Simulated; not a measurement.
## C2H7BrClGa: molecular dynamics (part 1 of 5)

System: C2H7BrClGa.
Method: RKS PBE/def2-SVP.

It belongs to a series of runs on one base structure; here: dynamics from the highest image of the converged band. Figures and captions count atoms from 1; the log counts them from 0 in places.

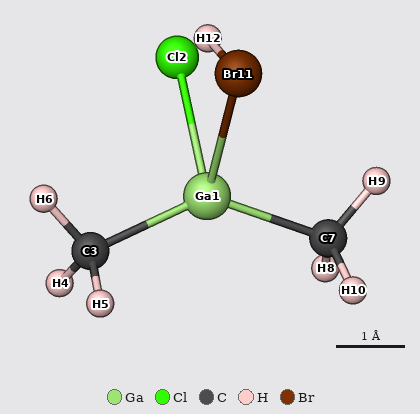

*The starting structure (ball-and-stick view, seen at a tilt; atoms are numbered from 1 in the order of the input). Sticks mark near contacts.*

Bond lengths as drawn: Br–Ga 2.70 Å, Br–H 1.63 Å, Cl–Ga 2.39 Å, C–Ga 1.97 Å and C–H 1.11 Å.

**Input**
```yaml
crystal:
  periodic: [false, false, false]
  atoms:
    - { symbol: Ga, position_ang: [0.014496, 0.262472, -0.221911] }
    - { symbol: Cl, position_ang: [0.007185, -0.113907, 2.140675] }
    - { symbol: C, position_ang: [1.839635, -0.048165, -0.885066] }
    - { symbol: H, position_ang: [2.03242, -1.138337, -0.950022] }
    - { symbol: H, position_ang: [1.964588, 0.393601, -1.893694] }
    - { symbol: H, position_ang: [2.579354, 0.403912, -0.197897] }
    - { symbol: C, position_ang: [-1.821745, 0.023366, -0.884144] }
    - { symbol: H, position_ang: [-2.06012, -1.058275, -0.939788] }
    - { symbol: H, position_ang: [-2.542238, 0.511703, -0.20131] }
    - { symbol: H, position_ang: [-1.927921, 0.461426, -1.896527] }
    - { symbol: Br, position_ang: [0.065084, 2.790382, 0.719126] }
    - { symbol: H, position_ang: [0.040464, 1.552921, 1.775859] }
basis:
  gaussian: { orbitals: def2-SVP }
hamiltonian:
  xc: pbe
md:
  timestep: 0.5
  n_steps: 200
  ensemble: nve
  temperature: 300.0
  initial_velocities: maxwell_boltzmann
  seed: 10844
```

Launched with:
```bash
dft run input.yaml --threads 4 --pin off --max-ram 5120MiB --backend cpu --events-out ev --progress --plain --runs-dir out
```

**Log**
```
Engine: dft, aarch64-unknown-linux-gnu
Functional definition: PBE
  parameter kappa = 0.804
  parameter beta = 0.06672455060314922
  exchange = pbe_x(kappa = kappa, mu = beta*pi^2/3)
  correlation = pbe_c(beta = beta)
1617 factors; their error is unknown
mean field evaluation 1: about -137074.8561 eV, gradient 8.1e1 eV
mean field evaluation 2: about -137051.9557 eV, gradient 1.2e2 eV
mean field evaluation 4: about -137089.8791 eV, gradient 5.6e0 eV
mean field evaluation 8: about -137089.8480 eV, gradient 1.9e-1 eV
mean field evaluation 16: about -137089.8481 eV, gradient 3.2e-5 eV
mean field -137089.84806175 eV, -5037.9589934327 hartree, gradient 3.2e-5 eV, S^2 0.000000; 0 other end points of the search recorded, 0 dependent functions left out
the calculation of the forces begins
reference -137089.84810161 eV, -5037.9589948977 hartree; 51, 51 occupied and 94, 94 virtual orbitals, 1617 factors
md step     0: t =     0.00 fs  T =   300.0 K  F+E_penalty+E_count = -137089.84806175 eV  E_kin = 0.387780 eV  conserved = -137089.46028175 eV  (27 SCF iters)
these checks for a lower state are left out or cut short: starts, cluster_reference, orbital_swaps, neighbouring_geometries, increment
1617 factors; their error is unknown
mean field -137089.83518712 eV, -5037.9585202990 hartree, gradient 1.7e-5 eV, S^2 0.000000; 0 other end points of the search recorded, 0 dependent functions left out
the calculation of the forces begins
reference -137089.83522696 eV, -5037.9585217632 hartree; 51, 51 occupied and 94, 94 virtual orbitals, 1617 factors
md step     1: t =     0.50 fs  T =   290.2 K  F+E_penalty+E_count = -137089.83518712 eV  E_kin = 0.375103 eV  conserved = -137089.46008452 eV  (29 SCF iters)
[... from here on the SCF iterations and repeated set-up lines of each step are left out, up to the last step ...]
md step     2: t =     1.00 fs  T =   263.4 K  F+E_penalty+E_count = -137089.79990991 eV  E_kin = 0.340465 eV  conserved = -137089.45944458 eV  (29 SCF iters)
md step     3: t =     1.50 fs  T =   227.3 K  F+E_penalty+E_count = -137089.75240739 eV  E_kin = 0.293852 eV  conserved = -137089.45855508 eV  (29 SCF iters)
md step     4: t =     2.00 fs  T =   192.6 K  F+E_penalty+E_count = -137089.70663517 eV  E_kin = 0.248903 eV  conserved = -137089.45773222 eV  (29 SCF iters)
md step     5: t =     2.50 fs  T =   168.7 K  F+E_penalty+E_count = -137089.67541728 eV  E_kin = 0.218125 eV  conserved = -137089.45729221 eV  (29 SCF iters)
md step     6: t =     3.00 fs  T =   161.1 K  F+E_penalty+E_count = -137089.66560698 eV  E_kin = 0.208211 eV  conserved = -137089.45739599 eV  (29 SCF iters)
md step     7: t =     3.50 fs  T =   168.4 K  F+E_penalty+E_count = -137089.67564409 eV  E_kin = 0.217682 eV  conserved = -137089.45796226 eV  (29 SCF iters)
md step     8: t =     4.00 fs  T =   184.1 K  F+E_penalty+E_count = -137089.69675204 eV  E_kin = 0.238026 eV  conserved = -137089.45872620 eV  (29 SCF iters)
md step     9: t =     4.50 fs  T =   199.3 K  F+E_penalty+E_count = -137089.71695253 eV  E_kin = 0.257566 eV  conserved = -137089.45938689 eV  (30 SCF iters)
md step    10: t =     5.00 fs  T =   205.8 K  F+E_penalty+E_count = -137089.72571776 eV  E_kin = 0.265980 eV  conserved = -137089.45973739 eV  (30 SCF iters)
md step    11: t =     5.50 fs  T =   199.3 K  F+E_penalty+E_count = -137089.71729107 eV  E_kin = 0.257584 eV  conserved = -137089.45970718 eV  (30 SCF iters)
md step    12: t =     6.00 fs  T =   179.9 K  F+E_penalty+E_count = -137089.69193570 eV  E_kin = 0.232601 eV  conserved = -137089.45933514 eV  (30 SCF iters)
md step    13: t =     6.50 fs  T =   152.2 K  F+E_penalty+E_count = -137089.65541430 eV  E_kin = 0.196686 eV  conserved = -137089.45872834 eV  (30 SCF iters)
md step    14: t =     7.00 fs  T =   123.2 K  F+E_penalty+E_count = -137089.61728358 eV  E_kin = 0.159242 eV  conserved = -137089.45804162 eV  (30 SCF iters)
md step    15: t =     7.50 fs  T =   101.3 K  F+E_penalty+E_count = -137089.58837431 eV  E_kin = 0.130910 eV  conserved = -137089.45746473 eV  (30 SCF iters)
md step    16: t =     8.00 fs  T =    93.3 K  F+E_penalty+E_count = -137089.57774193 eV  E_kin = 0.120555 eV  conserved = -137089.45718669 eV  (30 SCF iters)
md step    17: t =     8.50 fs  T =   102.4 K  F+E_penalty+E_count = -137089.58970822 eV  E_kin = 0.132383 eV  conserved = -137089.45732568 eV  (30 SCF iters)
md step    18: t =     9.00 fs  T =   127.0 K  F+E_penalty+E_count = -137089.62205936 eV  E_kin = 0.164194 eV  conserved = -137089.45786486 eV  (29 SCF iters)
md step    19: t =     9.50 fs  T =   160.7 K  F+E_penalty+E_count = -137089.66634405 eV  E_kin = 0.207699 eV  conserved = -137089.45864540 eV  (30 SCF iters)
md step    20: t =    10.00 fs  T =   194.1 K  F+E_penalty+E_count = -137089.71035508 eV  E_kin = 0.250929 eV  conserved = -137089.45942617 eV  (30 SCF iters)
md step    21: t =    10.50 fs  T =   218.1 K  F+E_penalty+E_count = -137089.74189481 eV  E_kin = 0.281925 eV  conserved = -137089.45996959 eV  (30 SCF iters)
md step    22: t =    11.00 fs  T =   226.2 K  F+E_penalty+E_count = -137089.75252923 eV  E_kin = 0.292424 eV  conserved = -137089.46010500 eV  (30 SCF iters)
md step    23: t =    11.50 fs  T =   217.0 K  F+E_penalty+E_count = -137089.74026250 eV  E_kin = 0.280486 eV  conserved = -137089.45977618 eV  (30 SCF iters)
md step    24: t =    12.00 fs  T =   194.4 K  F+E_penalty+E_count = -137089.71036754 eV  E_kin = 0.251293 eV  conserved = -137089.45907420 eV  (30 SCF iters)
md step    25: t =    12.50 fs  T =   166.8 K  F+E_penalty+E_count = -137089.67388367 eV  E_kin = 0.215646 eV  conserved = -137089.45823766 eV  (30 SCF iters)
md step    26: t =    13.00 fs  T =   144.1 K  F+E_penalty+E_count = -137089.64385383 eV  E_kin = 0.186269 eV  conserved = -137089.45758498 eV  (30 SCF iters)
md step    27: t =    13.50 fs  T =   133.9 K  F+E_penalty+E_count = -137089.63042279 eV  E_kin = 0.173050 eV  conserved = -137089.45737277 eV  (30 SCF iters)
md step    28: t =    14.00 fs  T =   138.7 K  F+E_penalty+E_count = -137089.63690964 eV  E_kin = 0.179243 eV  conserved = -137089.45766646 eV  (29 SCF iters)
md step    29: t =    14.50 fs  T =   155.1 K  F+E_penalty+E_count = -137089.65879778 eV  E_kin = 0.200488 eV  conserved = -137089.45831008 eV  (29 SCF iters)
md step    30: t =    15.00 fs  T =   175.6 K  F+E_penalty+E_count = -137089.68606540 eV  E_kin = 0.227041 eV  conserved = -137089.45902490 eV  (29 SCF iters)
md step    31: t =    15.50 fs  T =   191.8 K  F+E_penalty+E_count = -137089.70743092 eV  E_kin = 0.247877 eV  conserved = -137089.45955383 eV  (29 SCF iters)
md step    32: t =    16.00 fs  T =   197.0 K  F+E_penalty+E_count = -137089.71437410 eV  E_kin = 0.254620 eV  conserved = -137089.45975374 eV  (29 SCF iters)
md step    33: t =    16.50 fs  T =   188.7 K  F+E_penalty+E_count = -137089.70348519 eV  E_kin = 0.243879 eV  conserved = -137089.45960572 eV  (29 SCF iters)
md step    34: t =    17.00 fs  T =   168.4 K  F+E_penalty+E_count = -137089.67689824 eV  E_kin = 0.217724 eV  conserved = -137089.45917471 eV  (29 SCF iters)
md step    35: t =    17.50 fs  T =   141.4 K  F+E_penalty+E_count = -137089.64133253 eV  E_kin = 0.182761 eV  conserved = -137089.45857189 eV  (29 SCF iters)
md step    36: t =    18.00 fs  T =   114.8 K  F+E_penalty+E_count = -137089.60631220 eV  E_kin = 0.148374 eV  conserved = -137089.45793812 eV  (29 SCF iters)
md step    37: t =    18.50 fs  T =    96.3 K  F+E_penalty+E_count = -137089.58186030 eV  E_kin = 0.124424 eV  conserved = -137089.45743670 eV  (29 SCF iters)
md step    38: t =    19.00 fs  T =    91.8 K  F+E_penalty+E_count = -137089.57586696 eV  E_kin = 0.118643 eV  conserved = -137089.45722442 eV  (29 SCF iters)
md step    39: t =    19.50 fs  T =   103.9 K  F+E_penalty+E_count = -137089.59163378 eV  E_kin = 0.134240 eV  conserved = -137089.45739398 eV  (30 SCF iters)
md step    40: t =    20.00 fs  T =   130.4 K  F+E_penalty+E_count = -137089.62647225 eV  E_kin = 0.168553 eV  conserved = -137089.45791931 eV  (30 SCF iters)
md step    41: t =    20.50 fs  T =   165.2 K  F+E_penalty+E_count = -137089.67214185 eV  E_kin = 0.213489 eV  conserved = -137089.45865246 eV  (29 SCF iters)
md step    42: t =    21.00 fs  T =   199.4 K  F+E_penalty+E_count = -137089.71718076 eV  E_kin = 0.257808 eV  conserved = -137089.45937271 eV  (30 SCF iters)
md step    43: t =    21.50 fs  T =   224.7 K  F+E_penalty+E_count = -137089.75036453 eV  E_kin = 0.290504 eV  conserved = -137089.45986056 eV  (30 SCF iters)
md step    44: t =    22.00 fs  T =   235.3 K  F+E_penalty+E_count = -137089.76415775 eV  E_kin = 0.304198 eV  conserved = -137089.45995953 eV  (30 SCF iters)
md step    45: t =    22.50 fs  T =   230.2 K  F+E_penalty+E_count = -137089.75715468 eV  E_kin = 0.297532 eV  conserved = -137089.45962261 eV  (30 SCF iters)
md step    46: t =    23.00 fs  T =   213.4 K  F+E_penalty+E_count = -137089.73474932 eV  E_kin = 0.275803 eV  conserved = -137089.45894655 eV  (30 SCF iters)
md step    47: t =    23.50 fs  T =   192.9 K  F+E_penalty+E_count = -137089.70754582 eV  E_kin = 0.249377 eV  conserved = -137089.45816931 eV  (30 SCF iters)
md step    48: t =    24.00 fs  T =   178.0 K  F+E_penalty+E_count = -137089.68762931 eV  E_kin = 0.230033 eV  conserved = -137089.45759609 eV  (30 SCF iters)
md step    49: t =    24.50 fs  T =   175.2 K  F+E_penalty+E_count = -137089.68387219 eV  E_kin = 0.226407 eV  conserved = -137089.45746473 eV  (29 SCF iters)
md step    50: t =    25.00 fs  T =   186.1 K  F+E_penalty+E_count = -137089.69832236 eV  E_kin = 0.240501 eV  conserved = -137089.45782175 eV  (29 SCF iters)
md step    51: t =    25.50 fs  T =   206.5 K  F+E_penalty+E_count = -137089.72548690 eV  E_kin = 0.266984 eV  conserved = -137089.45850259 eV  (29 SCF iters)
md step    52: t =    26.00 fs  T =   228.7 K  F+E_penalty+E_count = -137089.75480321 eV  E_kin = 0.295574 eV  conserved = -137089.45922897 eV  (29 SCF iters)
md step    53: t =    26.50 fs  T =   243.8 K  F+E_penalty+E_count = -137089.77488121 eV  E_kin = 0.315135 eV  conserved = -137089.45974648 eV  (29 SCF iters)
md step    54: t =    27.00 fs  T =   245.7 K  F+E_penalty+E_count = -137089.77747515 eV  E_kin = 0.317563 eV  conserved = -137089.45991211 eV  (29 SCF iters)
md step    55: t =    27.50 fs  T =   232.2 K  F+E_penalty+E_count = -137089.75981367 eV  E_kin = 0.300107 eV  conserved = -137089.45970672 eV  (29 SCF iters)
md step    56: t =    28.00 fs  T =   205.6 K  F+E_penalty+E_count = -137089.72501796 eV  E_kin = 0.265817 eV  conserved = -137089.45920106 eV  (29 SCF iters)
md step    57: t =    28.50 fs  T =   172.1 K  F+E_penalty+E_count = -137089.68102727 eV  E_kin = 0.222502 eV  conserved = -137089.45852569 eV  (29 SCF iters)
md step    58: t =    29.00 fs  T =   139.8 K  F+E_penalty+E_count = -137089.63850124 eV  E_kin = 0.180648 eV  conserved = -137089.45785296 eV  (29 SCF iters)
md step    59: t =    29.50 fs  T =   116.6 K  F+E_penalty+E_count = -137089.60803370 eV  E_kin = 0.150658 eV  conserved = -137089.45737601 eV  (30 SCF iters)
md step    60: t =    30.00 fs  T =   108.2 K  F+E_penalty+E_count = -137089.59710813 eV  E_kin = 0.139856 eV  conserved = -137089.45725196 eV  (30 SCF iters)
md step    61: t =    30.50 fs  T =   116.1 K  F+E_penalty+E_count = -137089.60764760 eV  E_kin = 0.150110 eV  conserved = -137089.45753769 eV  (30 SCF iters)
md step    62: t =    31.00 fs  T =   136.9 K  F+E_penalty+E_count = -137089.63516895 eV  E_kin = 0.177018 eV  conserved = -137089.45815106 eV  (30 SCF iters)
md step    63: t =    31.50 fs  T =   163.4 K  F+E_penalty+E_count = -137089.67008628 eV  E_kin = 0.211189 eV  conserved = -137089.45889744 eV  (29 SCF iters)
md step    64: t =    32.00 fs  T =   186.6 K  F+E_penalty+E_count = -137089.70075529 eV  E_kin = 0.241212 eV  conserved = -137089.45954290 eV  (29 SCF iters)
md step    65: t =    32.50 fs  T =   199.0 K  F+E_penalty+E_count = -137089.71716023 eV  E_kin = 0.257275 eV  conserved = -137089.45988501 eV  (29 SCF iters)
md step    66: t =    33.00 fs  T =   196.7 K  F+E_penalty+E_count = -137089.71410228 eV  E_kin = 0.254296 eV  conserved = -137089.45980675 eV  (29 SCF iters)
md step    67: t =    33.50 fs  T =   180.8 K  F+E_penalty+E_count = -137089.69301039 eV  E_kin = 0.233695 eV  conserved = -137089.45931557 eV  (30 SCF iters)
md step    68: t =    34.00 fs  T =   157.2 K  F+E_penalty+E_count = -137089.66174004 eV  E_kin = 0.203172 eV  conserved = -137089.45856770 eV  (30 SCF iters)
md step    69: t =    34.50 fs  T =   134.8 K  F+E_penalty+E_count = -137089.63205606 eV  E_kin = 0.174216 eV  conserved = -137089.45783967 eV  (30 SCF iters)
md step    70: t =    35.00 fs  T =   122.1 K  F+E_penalty+E_count = -137089.61531429 eV  E_kin = 0.157889 eV  conserved = -137089.45742538 eV  (30 SCF iters)
md step    71: t =    35.50 fs  T =   124.1 K  F+E_penalty+E_count = -137089.61795389 eV  E_kin = 0.160459 eV  conserved = -137089.45749455 eV  (30 SCF iters)
md step    72: t =    36.00 fs  T =   139.9 K  F+E_penalty+E_count = -137089.63890643 eV  E_kin = 0.180899 eV  conserved = -137089.45800731 eV  (30 SCF iters)
md step    73: t =    36.50 fs  T =   163.6 K  F+E_penalty+E_count = -137089.67018355 eV  E_kin = 0.211438 eV  conserved = -137089.45874515 eV  (29 SCF iters)
md step    74: t =    37.00 fs  T =   186.3 K  F+E_penalty+E_count = -137089.70019843 eV  E_kin = 0.240770 eV  conserved = -137089.45942884 eV  (29 SCF iters)
md step    75: t =    37.50 fs  T =   199.8 K  F+E_penalty+E_count = -137089.71808186 eV  E_kin = 0.258244 eV  conserved = -137089.45983778 eV  (29 SCF iters)
md step    76: t =    38.00 fs  T =   199.1 K  F+E_penalty+E_count = -137089.71717607 eV  E_kin = 0.257305 eV  conserved = -137089.45987126 eV  (29 SCF iters)
md step    77: t =    38.50 fs  T =   183.5 K  F+E_penalty+E_count = -137089.69671944 eV  E_kin = 0.237174 eV  conserved = -137089.45954568 eV  (29 SCF iters)
md step    78: t =    39.00 fs  T =   156.8 K  F+E_penalty+E_count = -137089.66167088 eV  E_kin = 0.202707 eV  conserved = -137089.45896382 eV  (30 SCF iters)
md step    79: t =    39.50 fs  T =   126.0 K  F+E_penalty+E_count = -137089.62110228 eV  E_kin = 0.162817 eV  conserved = -137089.45828534 eV  (29 SCF iters)
md step    80: t =    40.00 fs  T =    99.0 K  F+E_penalty+E_count = -137089.58565273 eV  E_kin = 0.127956 eV  conserved = -137089.45769689 eV  (30 SCF iters)
md step    81: t =    40.50 fs  T =    82.9 K  F+E_penalty+E_count = -137089.56456102 eV  E_kin = 0.107193 eV  conserved = -137089.45736776 eV  (30 SCF iters)
md step    82: t =    41.00 fs  T =    81.7 K  F+E_penalty+E_count = -137089.56298768 eV  E_kin = 0.105591 eV  conserved = -137089.45739655 eV  (30 SCF iters)
md step    83: t =    41.50 fs  T =    94.9 K  F+E_penalty+E_count = -137089.58048631 eV  E_kin = 0.122718 eV  conserved = -137089.45776796 eV  (30 SCF iters)
md step    84: t =    42.00 fs  T =   118.3 K  F+E_penalty+E_count = -137089.61124441 eV  E_kin = 0.152886 eV  conserved = -137089.45835876 eV  (29 SCF iters)
md step    85: t =    42.50 fs  T =   144.7 K  F+E_penalty+E_count = -137089.64600528 eV  E_kin = 0.187018 eV  conserved = -137089.45898727 eV  (29 SCF iters)
md step    86: t =    43.00 fs  T =   166.7 K  F+E_penalty+E_count = -137089.67493189 eV  E_kin = 0.215461 eV  conserved = -137089.45947113 eV  (29 SCF iters)
md step    87: t =    43.50 fs  T =   178.6 K  F+E_penalty+E_count = -137089.69051298 eV  E_kin = 0.230845 eV  conserved = -137089.45966779 eV  (29 SCF iters)
md step    88: t =    44.00 fs  T =   178.2 K  F+E_penalty+E_count = -137089.68982385 eV  E_kin = 0.230319 eV  conserved = -137089.45950456 eV  (29 SCF iters)
md step    89: t =    44.50 fs  T =   167.6 K  F+E_penalty+E_count = -137089.67562186 eV  E_kin = 0.216610 eV  conserved = -137089.45901160 eV  (30 SCF iters)
md step    90: t =    45.00 fs  T =   152.7 K  F+E_penalty+E_count = -137089.65577940 eV  E_kin = 0.197437 eV  conserved = -137089.45834287 eV  (30 SCF iters)
md step    91: t =    45.50 fs  T =   141.6 K  F+E_penalty+E_count = -137089.64080097 eV  E_kin = 0.183053 eV  conserved = -137089.45774781 eV  (30 SCF iters)
md step    92: t =    46.00 fs  T =   141.2 K  F+E_penalty+E_count = -137089.63993889 eV  E_kin = 0.182464 eV  conserved = -137089.45747476 eV  (30 SCF iters)
md step    93: t =    46.50 fs  T =   154.5 K  F+E_penalty+E_count = -137089.65739634 eV  E_kin = 0.199747 eV  conserved = -137089.45764933 eV  (29 SCF iters)
md step    94: t =    47.00 fs  T =   179.6 K  F+E_penalty+E_count = -137089.69041913 eV  E_kin = 0.232208 eV  conserved = -137089.45821073 eV  (29 SCF iters)
md step    95: t =    47.50 fs  T =   209.9 K  F+E_penalty+E_count = -137089.73022861 eV  E_kin = 0.271283 eV  conserved = -137089.45894586 eV  (29 SCF iters)
md step    96: t =    48.00 fs  T =   236.5 K  F+E_penalty+E_count = -137089.76529067 eV  E_kin = 0.305698 eV  conserved = -137089.45959235 eV  (29 SCF iters)
md step    97: t =    48.50 fs  T =   251.8 K  F+E_penalty+E_count = -137089.78538020 eV  E_kin = 0.325436 eV  conserved = -137089.45994465 eV  (29 SCF iters)
md step    98: t =    49.00 fs  T =   251.4 K  F+E_penalty+E_count = -137089.78483384 eV  E_kin = 0.324924 eV  conserved = -137089.45990999 eV  (30 SCF iters)
md step    99: t =    49.50 fs  T =   235.6 K  F+E_penalty+E_count = -137089.76405793 eV  E_kin = 0.304541 eV  conserved = -137089.45951710 eV  (30 SCF iters)
md step   100: t =    50.00 fs  T =   209.1 K  F+E_penalty+E_count = -137089.72912066 eV  E_kin = 0.270228 eV  conserved = -137089.45889276 eV  (29 SCF iters)
md step   101: t =    50.50 fs  T =   179.1 K  F+E_penalty+E_count = -137089.68976892 eV  E_kin = 0.231544 eV  conserved = -137089.45822450 eV  (29 SCF iters)
md step   102: t =    51.00 fs  T =   153.8 K  F+E_penalty+E_count = -137089.65646444 eV  E_kin = 0.198753 eV  conserved = -137089.45771152 eV  (29 SCF iters)
md step   103: t =    51.50 fs  T =   139.1 K  F+E_penalty+E_count = -137089.63724277 eV  E_kin = 0.179737 eV  conserved = -137089.45750604 eV  (29 SCF iters)
md step   104: t =    52.00 fs  T =   137.5 K  F+E_penalty+E_count = -137089.63535037 eV  E_kin = 0.177695 eV  conserved = -137089.45765544 eV  (29 SCF iters)
md step   105: t =    52.50 fs  T =   147.3 K  F+E_penalty+E_count = -137089.64848792 eV  E_kin = 0.190397 eV  conserved = -137089.45809140 eV  (29 SCF iters)
md step   106: t =    53.00 fs  T =   163.4 K  F+E_penalty+E_count = -137089.66985699 eV  E_kin = 0.211193 eV  conserved = -137089.45866442 eV  (29 SCF iters)
md step   107: t =    53.50 fs  T =   178.9 K  F+E_penalty+E_count = -137089.69049749 eV  E_kin = 0.231297 eV  conserved = -137089.45920009 eV  (29 SCF iters)
md step   108: t =    54.00 fs  T =   187.6 K  F+E_penalty+E_count = -137089.70206398 eV  E_kin = 0.242522 eV  conserved = -137089.45954169 eV  (29 SCF iters)
md step   109: t =    54.50 fs  T =   185.5 K  F+E_penalty+E_count = -137089.69933268 eV  E_kin = 0.239753 eV  conserved = -137089.45957919 eV  (29 SCF iters)
md step   110: t =    55.00 fs  T =   172.3 K  F+E_penalty+E_count = -137089.68193963 eV  E_kin = 0.222663 eV  conserved = -137089.45927652 eV  (29 SCF iters)
md step   111: t =    55.50 fs  T =   151.8 K  F+E_penalty+E_count = -137089.65486916 eV  E_kin = 0.196161 eV  conserved = -137089.45870775 eV  (30 SCF iters)
md step   112: t =    56.00 fs  T =   130.9 K  F+E_penalty+E_count = -137089.62720044 eV  E_kin = 0.169138 eV  conserved = -137089.45806275 eV  (30 SCF iters)
```

Timing: the PBE/def2-SVP dynamics run behind this (12 atoms in its input) took 5.7 min on 4 threads of Arm Neoverse V2, with a peak memory of 0.22 GiB. The host was shared, so the time is rough. The program was a development build.
